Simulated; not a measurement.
Input of the run:

```
crystal:
  lattice:
    - [5.7405989816, 0.0, 0.0]
    - [0.0, 5.7405989816, 0.0]
    - [0.0, 0.0, 5.7405989816]
  atoms:
    - { symbol: V, position: [0.0, 0.0, 0.0], spin: 2.95 }
    - { symbol: I, position: [0.5, 0.0, 0.0] }
    - { symbol: I, position: [0.0, 0.0, 0.5] }
    - { symbol: I, position: [0.0, 0.5, 0.0] }
basis:
  ecutwfc: 420
  ecutrho_ratio: 4
kpoints:
  mp_grid: { grid: [4, 4, 4] }
hamiltonian:
  xc: pbe
  hubbard: { sites: [{ species: V, l: d, u_eff: 3.25 }] }
scf:
  occupations: { method: gaussian, width: 0.05 }
  lower_state_search: standard
output:
  forces: true
  stress: true
  eigenvalues: true
  populations: true
  hubbard: { sites: [{ species: V, l: d }] }
magnetization:
  spin_polarized: true
```

Launched with:
```bash
dft run input.yaml --threads 2 --pin off --max-ram 2662MiB --backend cpu --events-out ev --progress --plain --runs-dir out
```

How will the V d shell be filled?

Counting eigenvalues over 0.6 as filled, V has 3 filled d states (d³), 3 up and 0 down; the eigenvalues sum to 3.6. The small eigenvalues come from mixing with neighbours' orbitals.

The structure was built from a prototype or by substitution, so it need not be a known phase. The k mesh is coarse for this system. Open shells can settle in several states, and this one need not be the lowest.

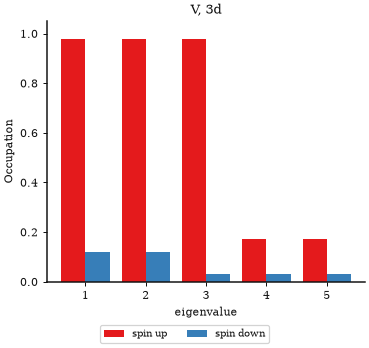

Eigenvalues of the local occupation matrix of the d shell (Löwdin-orthogonalised atomic projectors).

Time and hardware: the PBE+U single point behind this (4 atoms in its input) took 13 s on 2 threads of Arm Neoverse V2, with a peak memory of 0.81 GiB. The host was shared, so the time is rough. The program was a development build.
